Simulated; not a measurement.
# Band gap of GaAs (honeycomb monolayer) from density functionals to GW

Wanted: a ladder of band gaps for GaAs (honeycomb monolayer), from density functionals to G0W0.

Program: an electronic-structure code. Level of theory: density functionals, hybrids and G0W0, plane waves, PAW. Results are calculated unless marked as measured.

## Step 1: Starting point

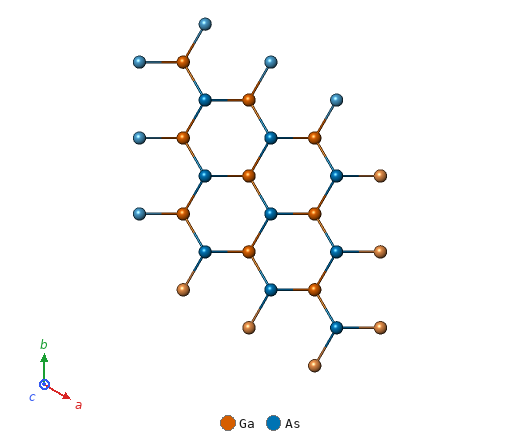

Start, viewed from above; gallium orange, arsenic blue. 3×3×1 cells are drawn. Some periodic images of atoms are drawn too.

The cell holds 2 atoms: 1 Ga and 1 As. Its edges and angles: a = 4.043 Å, b = 4.043 Å, c = 24.400 Å, α = 90.0°, β = 90.0°, γ = 120.0°. Vacuum lies along c.

The structure was relaxed with PBE. The runs that relaxed it are not among those shown. The Coulomb interaction is cut off across the vacuum.

The logs state that the PAW files were generated under PBE.

## Step 2: PBE on the 6×6×1 mesh

Levels along a band path and on the mesh show where this functional puts the band edges.

This step: DFT, PBE, plane waves, PAW; PAW set soft_1.

Input file input.yaml:

```yaml
crystal:
  lattice:
    - [4.0434596899, 0.0, 0.0]
    - [-2.021729845, 3.5017388106, 0.0]
    - [0.0, 0.0, 24.4]
  atoms:
    - { symbol: Ga, position: [0.3333333333, 0.6666666667, 0.4880720305] }
    - { symbol: As, position: [0.6666666667, 0.3333333333, 0.5119279695] }
  periodic: [true, true, false]
kpoints:
  mp_grid: { grid: [6, 6, 1] }
  band_path:
    path:
      - [0, 0, 0]
      - [0.5, 0, 0]
      - [0.3333333333333, 0.3333333333333, 0]
      - [0, 0, 0]
    npoints: 10
hamiltonian:
  xc: pbe
  pseudopotentials: { kind: paw, paw: { folder: soft_1 } }
scf:
  occupations: { method: fermi_dirac, width: 0.02 }
  n_extra_bands: 4
output:
  eigenvalues: true
  write_density: true
  write_potential: true
  elf: true
  volumetric_format: npy
```

The run is started by

```console
dft run input.yaml --threads 4 --pin off --max-ram 17510MiB --backend cpu --events-out ev --progress --plain --runs-dir out
```

Numbers of over 12 decimals in the logs are rounded to 6 here.

The program printed:

```text
scf.n_extra_bands = 4 over 14 filled bands (N_el = 28.0): the run solves 18 bands
Engine: dft, aarch64-unknown-linux-gnu
Pseudopotentials: kind: paw
Pseudopotential: Ga, paw, valence charge 13, recommended cutoff 420 eV (normal), soft_1/Ga.paw
Pseudopotential: As, paw, valence charge 15, recommended cutoff 420 eV (normal), soft_1/As.paw
Functional definition: PBE
  parameter kappa = 0.804
  parameter beta = 0.066725
  exchange = pbe_x(kappa = kappa, mu = beta*pi^2/3)
  correlation = pbe_c(beta = beta)
Crystal: 2 atoms, lattice volume = 345.483 Å³
Basis set: ecut = 420 eV, 6789 PW (Γ)
Bands: 18, of which v1, the nominal top of the filled ones, is band 14 counted from 1 (13 counted from 0)
Symmetry: 6 space group operations
Space group: P3m1 (ITA 156), of the structure as read, at distance tolerance 7.0e-5 Å
k-points: 7 of 36 (time reversal used)
Non-local potential: Ga, projectors of the file, l = 0: 2, l = 1: 2, l = 2: 3, l = 3: 1
Non-local potential: As, projectors of the file, l = 0: 2, l = 1: 2, l = 2: 3, l = 3: 1
PAW form: soft (Blöchl's): semilocal exchange-correlation on the pseudo side does not see the compensation charge
PAW one-centre angular grid: Ga, 590 points (default); XC on 64 Gauss nodes
PAW one-centre angular grid: As, 590 points (default); XC on 64 Gauss nodes
Initial density: superposition of atomic densities (neutral atoms: chi_scale 0, normalization atom)
Initial wavefunctions: pseudopotential atomic-orbital guess
Functional: x = pbe(κ = 0.804, μ = 0.219515), c = pbe(β = 0.066725)
SCF iter   1: F=—  HF=-8639.341110 eV  |F-HF|=—  |Δ(HF+E_count)|=         —  Δρ=1.44e-2  dr2=1.22e0  ethr=3.10e-3  ⟨swp⟩=9.4  Hψ=839  notcnv=0
preconditioner: auto → Resta (q_TF=auto, 1.795 Å⁻¹)  ε∞=1.4  [insulator: Δε(μ)=1.228 eV  Ē_g=14.256 eV  σ=0.020 eV  W_gap=1.00  n_scr=18 (ndim 8)  ℏωp=8.5 eV  f_vac=0.789  D(μ)=0.00/eV (n_scr^D=0)  ε∞_Penn≈1.4  vacuum switching on, ρ_ref=1.5e-2 e/Å³]
SCF iter   2: F=—  HF=-8639.139821 eV  |F-HF|=—  |Δ(HF+E_count)|=   2.01e-1  Δρ=7.63e-3  dr2=5.01e-1  ethr=3.10e-3  ⟨swp⟩=4.6  Hψ=320  notcnv=0
SCF iter   3: F=—  HF=-8639.068646 eV  |F-HF|=—  |Δ(HF+E_count)|=   7.12e-2  Δρ=4.48e-3  dr2=1.23e-1  ethr=1.79e-3  ⟨swp⟩=4.1  Hψ=392  notcnv=0
SCF iter   4: F=—  HF=-8639.053764 eV  |F-HF|=—  |Δ(HF+E_count)|=   1.49e-2  Δρ=1.99e-3  dr2=1.85e-2  ethr=4.40e-4  ⟨swp⟩=3.4  Hψ=258  notcnv=0
SCF iter   5: F=—  HF=-8639.050138 eV  |F-HF|=—  |Δ(HF+E_count)|=   3.63e-3  Δρ=5.93e-4  dr2=9.76e-4  ethr=6.60e-5  ⟨swp⟩=3.4  Hψ=241  notcnv=0
SCF iter   6: F=—  HF=-8639.050259 eV  |F-HF|=—  |Δ(HF+E_count)|=   1.21e-4  Δρ=1.18e-4  dr2=2.69e-5  ethr=3.49e-6  ⟨swp⟩=3.1  Hψ=282  notcnv=0
SCF iter   7: F=—  HF=-8639.050279 eV  |F-HF|=—  |Δ(HF+E_count)|=   1.91e-5  Δρ=4.70e-5  dr2=4.23e-6  ethr=9.62e-8  ⟨swp⟩=2.0  Hψ=223  notcnv=0
SCF iter   8: F=—  HF=-8639.050282 eV  |F-HF|=—  |Δ(HF+E_count)|=   3.37e-6  Δρ=7.91e-6  dr2=1.62e-7  ethr=1.51e-8  ⟨swp⟩=2.7  Hψ=198  notcnv=0
SCF iter   9: F=-8639.050282 eV  HF=-8639.050282 eV  |F-HF|=1.86e-8  |Δ(HF+E_count)|=   4.51e-8  Δρ=1.98e-6  dr2=1.14e-8  ethr=3.57e-10  ⟨swp⟩=8.6  Hψ=636  notcnv=0
SCF 1 converged in 9 iterations: F = -8639.050282 eV  dr2 = 1.14e-8
[...]
NSCF: frozen V_eff on 31 k-points
WARN: The output density's exchange-correlation potential varies sharply where the density is thin. Do not read a vacuum level from v_tot or v_xc, or from such a field of the output density. On a cell that repeats whose density bears no net charge and no dipole along the vacuum's axis use v_es (v_loc + v_h of the components); under efield.dipole_correction with no amplitude use v_es + v_field, which holds any externa [...]
SCF converged after 9 iterations
Free energy (F): -8639.050282 eV
Harris-Foulkes:  -8639.050282 eV  (|F-HF|=1.86e-8)
Internal energy: -8639.050282 eV  (E = F + TS)
E sigma→0 (E₀):  -8639.050282 eV
Fermi energy:    -4.609995 eV
--- Per-component energies (eV) ---
  E_band       = -668.097660
  E_kinetic    = 207.257155
  E_local      = -30884.700082  (includes V_loc(G=0)·N_el)
  E_nonlocal   = -487.876321
  E_hartree    = 15569.974723
  E_xc         = -132.546274
  E_vxc        = -127.920792  (∫ρ·V_xc dr)
  E_paw        = -4002.442606  (= ΣΔE_a)
  E_vpaw       = -514.800933  (= ΣTr[D̂ρ^β])
  E_aug_tail   = -0.000215  (compensation charges beyond the density's cutoff)
  E_ewald      = 11091.283338
  E_smearing   = -0.000000  (= −TS)
  E_closure    = -0.000000  (closes the sum)
  Σ components = -8639.050282   (vs F -8639.050282, Δ=0.00e0)
--- Band table (eV; the first three rows and the last of 7) ---
  k-point 0: bands = [... 10 lower, -16.2669, -7.6551, -5.2973, -5.2973, -4.0555, -1.7758 (-1.7758°), -0.2220, -0.1556]
  k-point 1: bands = [... 10 lower, -16.0136, -8.1129, -6.6628, -5.7498, -2.6767, -1.5716 (-1.5716°), -0.2182, 0.1213]
  k-point 2: bands = [... 10 lower, -15.3527, -10.0414, -6.4218, -6.2425, -2.9235, -1.9825, 0.2693, 1.1022]
  k-point 6: bands = [... 10 lower, -14.6042, -11.0866, -8.2996, -5.1784, -3.3600, 0.2690, 1.3041, 1.9688]
  ° read free of the cell's end (the report's vacuum.weakly_bound_levels)
```

Run time: 3.4 s. Hardware: 4 threads of Arm Neoverse V1, shared host; peak memory 0.55 GiB; 13 s of CPU time.

Numbers from this step:

| Property | Result |
| --- | --- |
| filled bands | 14 |
| gap | 1.123 eV |
| valence top at | K |
| conduction bottom at | Γ |
| least direct gap | 1.242 eV |
| cell height | 24.4 Å |
| thickness between outer atoms | 0.5821 Å |
| ionisation potential (top face) | 5.556 eV |
| electron affinity (top face) | 4.433 eV |

Over mesh and path the gap is 1.123 eV, from k = (0.333, 0.333, 0.000) to k = Γ. The least direct gap found is 1.242 eV, at k = Γ. The program's warnings for this run: xc potential rough in thin density.

## Step 3: PBE+SOC on the 6×6×1 mesh

This run has two-component orbitals with spin-orbit coupling.

This step: DFT, PBE with spin-orbit coupling, plane waves, PAW; PAW set soft_1.

input.yaml, the sections that differ from step 2:

```yaml
hamiltonian:
  xc: pbe
  pseudopotentials: { kind: paw_fr, paw: { folder: soft_1 } }
scf:
  occupations: { method: fermi_dirac, width: 0.02 }
  n_extra_bands: 8
magnetization:
  noncollinear: true
  spin_orbit: true
output:
  eigenvalues: true
# crystal, kpoints: as in step 2
```

The program printed:

```text
[...]
non-collinear run that drives no moment, with spin-orbit: no starting moment large enough to seed its density (crystal.atoms[].spin), no starting occupations that ask for one, no magnetisation constraint and no magnetic field, so the semilocal B_xc is pinned to zero
Crystal: 2 atoms, lattice volume = 345.483 Å³
Basis set: ecut = 420 eV, 6789 PW (Γ)
Bands: 36, of which v1, the nominal top of the filled ones, is band 28 counted from 1 (27 counted from 0)
Symmetry: 6 space group operations + 6 with time reversal
[...]
k-points: 7 of 36 (time reversal used)
Projection manifold: j_resolved (fully-relativistic pseudo-atomic orbitals)
[...]
SCF iter   1: F=—  HF=-8639.548376 eV  |F-HF|=—  |Δ(HF+E_count)|=         —  Δρ=1.44e-2  dr2=1.22e0  dr2_m=0.00e0 (ungated)  ethr=3.10e-3  |M|=0.00e0 ∫|m|=0.00e0 μB  |m|>n=0.0e0 m-floor=0.0e0 τ_xc=0.0e0  β_m=0.30  ⟨swp⟩=13.6  Hψ=1755  notcnv=0
[...]
SCF converged after 9 iterations
Magnetization: |M| = 0.0000 μB,  M = (+0.0000, +0.0000, +0.0000) μB
Absolute magnetization: 0.0000 μB (∫|m|)
  site 0: m = (+0.0000, +0.0000, +0.0000) μB, |m| = 0.0000 μB  (R = 0.99 Å)
  site 1: m = (+0.0000, +0.0000, +0.0000) μB, |m| = 0.0000 μB  (R = 0.99 Å)
Free energy (F): -8639.258001 eV
[...]
Internal energy: -8639.258001 eV  (E = F + TS)
E sigma→0 (E₀):  -8639.258001 eV
Fermi energy:    -4.606276 eV
[...]
--- Band table (eV; the first three rows and the last of 7) ---
  k-point 0: bands = [... 24 lower, -5.4087, -5.4087, -5.1917, -5.1917, -4.0529, -4.0529, -1.7742 (-1.7742°), -1.7742 (-1.7742°), ... 4 higher]
  k-point 1: bands = [... 24 lower, -6.7118, -6.6253, -5.7524, -5.7450, -2.7211, -2.6321, -1.5835 (-1.5835°), -1.5589 (-1.5589°), ... 4 higher]
  k-point 2: bands = [... 24 lower, -6.4491, -6.4302, -6.2369, -6.2207, -2.9466, -2.9002, -1.9828, -1.9815, ... 4 higher]
  k-point 6: bands = [... 24 lower, -8.3346, -8.2701, -5.1863, -5.1723, -3.3778, -3.3441, 0.2644, 0.2746, ... 4 higher]
  ° read free of the cell's end (the report's vacuum.weakly_bound_levels)
```

Elapsed: 19 s, on 4 threads; peak memory 1.3 GiB.

Numbers from this step:

- filled bands: 28
- gap: 1.119 eV
- valence top at: K
- conduction bottom at: Γ
- least direct gap: 1.139 eV
- cell height: 24.4 Å
- thickness between outer atoms: 0.5821 Å
- ionisation potential (top face): 5.549 eV
- electron affinity (top face): 4.430 eV

Over mesh and path the gap is 1.119 eV, from k = (0.333, 0.333, 0.000) to k = Γ. The least direct gap found is 1.139 eV, at k = Γ. PBE+SOC against PBE: 1.119 − 1.123 = −0.004 eV, with the same mesh, set of files (read in its fully relativistic form for the spin-orbit run) and cutoff, and both edges at the same k points.

## Step 4: HSE06 on the 3×3×1 mesh

HSE06 mixes in a quarter of exact exchange at short range.

This step: DFT, HSE06, plane waves, PAW; PAW set soft_1.

Input file input.yaml:

```yaml
crystal:
  lattice:
    - [4.0434596899, 0.0, 0.0]
    - [-2.021729845, 3.5017388106, 0.0]
    - [0.0, 0.0, 24.4]
  atoms:
    - { symbol: Ga, position: [0.3333333333, 0.6666666667, 0.4880720305] }
    - { symbol: As, position: [0.6666666667, 0.3333333333, 0.5119279695] }
  periodic: [true, true, false]
kpoints:
  mp_grid: { grid: [3, 3, 1] }
  band_path:
    path: [[0.0, 0.0, 0.0], [0.5, 0.0, 0.0], [0.3333333333, 0.3333333333, 0.0]]
    npoints: 1
hamiltonian:
  xc: hse06
  pseudopotentials: { kind: paw, paw: { folder: soft_1 } }
scf:
  occupations: { method: fixed }
  n_extra_bands: 4
  convergence: { dr2_threshold: 1.0e-10 }
output:
  eigenvalues: true
  write_density: true
  write_potential: true
  elf: true
  volumetric_format: npy
```

The program printed:

```text
[...]
davidson cushion auto → on  (no smearing: the cushion is to keep the highest requested band from converging to the state above it; pin scf.eigensolver.cushion to override)
Crystal: 2 atoms, lattice volume = 345.483 Å³
Basis set: ecut = 420 eV, 6789 PW (Γ)
Bands: 18, of which v1, the nominal top of the filled ones, is band 14 counted from 1 (13 counted from 0)
Symmetry: 6 space group operations
[...]
k-points: 3 of 9 (time reversal used)
[...]
Internal energy: -8640.389100 eV  (E = F + TS)
E sigma→0 (E₀):  -8640.389100 eV
Fermi energy:    -5.506356 eV
[...]
--- Band table (eV) ---
  k-point 0: bands = [... 10 lower, -17.7021, -8.2009, -5.7308, -5.7308, -3.5235, -1.5897, -0.1935, 0.3198]
  k-point 1: bands = [... 10 lower, -16.6817, -10.7625, -6.9309, -6.6537, -2.5273, -1.6288, 0.4203, 1.1866]
  k-point 2: bands = [... 10 lower, -15.8425, -11.9401, -8.9150, -5.5064, -3.0626, 0.5375, 2.0309, 2.2865]
  the weakly bound empty levels are not read free of the cell's end (exact_exchange)
[key lines of the parts left out:]
Free energy (F): -8640.389100 eV
```

It took 22 s on 4 threads; peak memory 0.96 GiB; 76 s of CPU time.

This step gave:

```
gap                             : 1.983 eV
valence top at                  : K
conduction bottom at            : Γ
least direct gap                : 2.207 eV
ionisation potential (top face) : 5.966 eV
electron affinity (top face)    : 3.983 eV
exact-exchange fraction         : 0.25
```

Over mesh and listed points the gap is 1.983 eV, from k = (0.333, 0.333, 0.000) to k = Γ. The least direct gap found is 2.207 eV, at k = Γ. HSE06 against PBE: 1.983 − 1.123 = +0.860 eV. The runs also differ in mesh (6×6×1 and 3×3×1), so how much of this comes from the functional alone is not known. The program's warnings for this run: xc potential rough in thin density.

## Step 5: PBE0 on the 3×3×1 mesh

PBE0 mixes in a quarter of exact exchange at all distances.

This step: DFT, PBE0, plane waves, PAW; PAW set soft_1.

input.yaml, the sections that differ from step 4:

```yaml
hamiltonian:
  xc: pbe0
  pseudopotentials: { kind: paw, paw: { folder: soft_1 } }
scf:
  occupations: { method: fixed }
  n_extra_bands: 4
output:
  eigenvalues: true
# crystal, kpoints: as in step 4
```

The program printed:

```text
[...]
Crystal: 2 atoms, lattice volume = 345.483 Å³
Basis set: ecut = 420 eV, 6789 PW (Γ)
Bands: 18, of which v1, the nominal top of the filled ones, is band 14 counted from 1 (13 counted from 0)
Symmetry: 6 space group operations
[...]
k-points: 3 of 9 (time reversal used)
[...]
Internal energy: -8640.385493 eV  (E = F + TS)
E sigma→0 (E₀):  -8640.385493 eV
Fermi energy:    -5.860801 eV
[...]
--- Band table (eV) ---
  k-point 0: bands = [... 10 lower, -18.1366, -8.6261, -6.0967, -6.0967, -3.1819, -1.2761, -0.0822, 0.4657]
  k-point 1: bands = [... 10 lower, -17.1133, -11.1765, -7.3077, -7.0337, -2.1790, -1.2790, 0.6832, 1.3460]
  k-point 2: bands = [... 10 lower, -16.2711, -12.3682, -9.3041, -5.8608, -2.7278, 0.8878, 2.4095, 2.6142]
  the weakly bound empty levels are not read free of the cell's end (exact_exchange)
[key lines of the parts left out:]
Free energy (F): -8640.385493 eV
```

Wall time 21 s (4 threads); peak memory 0.97 GiB.

This step gave:

```yaml
gap: 2.679 eV
valence_top_at: K
conduction_bottom_at: Γ
least_direct_gap: 2.915 eV
ionisation_potential_top_face: 6.322 eV
electron_affinity_top_face: 3.643 eV
exact_exchange_fraction: 0.25
```

Over mesh and listed points the gap is 2.679 eV, from k = (0.333, 0.333, 0.000) to k = Γ. The least direct gap found is 2.915 eV, at k = Γ. PBE0 against HSE06: 2.679 − 1.983 = +0.696 eV, with the same mesh, files and cutoff, and both edges at the same k points.

## Step 6: G0W0@PBE, 6×6×1 mesh, 669 empty bands, screening to 90 eV, PAW set soft_1 files

G0W0 replaces the xc potential by a self-energy built once from the orbitals of the start. Levels are corrected in the window of bands that the input names, at points of the mesh.

This step: G0W0 on PBE, plane waves, PAW; PAW set soft_1.

Input file input.yaml:

```yaml
crystal:
  lattice:
    - [4.0434596899, 0.0, 0.0]
    - [-2.021729845, 3.5017388106, 0.0]
    - [0.0, 0.0, 24.4]
  atoms:
    - { symbol: Ga, position: [0.3333333333, 0.6666666667, 0.4880720305] }
    - { symbol: As, position: [0.6666666667, 0.3333333333, 0.5119279695] }
  periodic: [true, true, false]
kpoints:
  mp_grid: { grid: [6, 6, 1] }
hamiltonian:
  xc: pbe
  pseudopotentials: { kind: paw, paw: { folder: soft_1 } }
scf:
  occupations: { method: fixed }
  convergence: { dr2_threshold: 1.0e-10 }
gw:
  n_empty_bands: 669
  ecut_chi: 90.0
  qp_bands: [v2, c2]
  qp_kpoints: band_edges
  screening: { model: contour_deformation }
```

The program printed:

```text
[...]
Crystal: 2 atoms, lattice volume = 345.483 Å³
Basis set: ecut = 420 eV, 6789 PW (Γ)
Bands: 18, of which v1, the nominal top of the filled ones, is band 14 counted from 1 (13 counted from 0)
Symmetry: 6 space group operations
[...]
k-points: 7 of 36 (time reversal used)
[...]
1    16     -1.5716    -4.6347    -3.1041    -7.9062  0.6979    -1.4021    -1.4042  root
[...]
6    13     -8.2995   -15.1015     2.5070   -12.0496  0.6143    -8.8852    -8.8444  root
     6    14     -5.1784   -14.1140     1.1870   -12.3656  0.6613    -5.7683    -5.7398  root
     6    15     -3.3599    -6.7682    -3.2794   -10.2643  0.6792    -3.1398    -3.1432  root
     6    16      0.2691    -3.8286    -3.4634    -7.3596  0.6948     0.3370     0.3366  root
[key lines of the parts left out:]
SCF converged after 12 iterations
Free energy (F): -8639.050282 eV
Fermi energy:    -5.178375 eV
```

Elapsed: 9.1 min, on 4 threads; peak memory 8 GiB; 35 min of CPU time.

Numbers from this step:

- bands summed: 683
- plane waves in the screening matrix: 679
- G0W0 gap over the corrected points: 2.132 eV
- k of the valence top: 0.3333, 0.3333, 0
- k of the conduction bottom: 0, 0, 0
- starting gap on the mesh: 1.123 eV
- Z at the valence top: 0.6613
- Z at the conduction bottom: 0.6960
- least direct G0W0 gap over the corrected points: 2.258 eV

Over 6 of 7 irreducible mesh points the G0W0 gap is 2.132 eV, from k = (0.333, 0.333, 0.000) to k = Γ. The PBE gap of this run on the mesh is 1.123 eV. The two states that bound the G0W0 gap lie that far apart at the start, so the correction of the gap is 2.132 − 1.123 = +1.009 eV.

[end of part 1 of 2]

[Paths, hosts, dates, memory and timing lines, banners, echoed tables and standing remarks are left out of the program output.]

[Logs are printed without paths, hosts, clocks, repeated set-up lines and the standing remarks that a program may print on its own settings, such as how far it seeks lower states.]

[Runs of the session that timed out or met a known fault of the program may be left out.]

[Cells called generated may have been cut or substituted from an entry of the Crystallography Open Database or the Materials Project.]

[Hosts, paths, dates, database ids (printed as entryN), source tags and the programs' standing remarks are cut or masked in the printed files.]
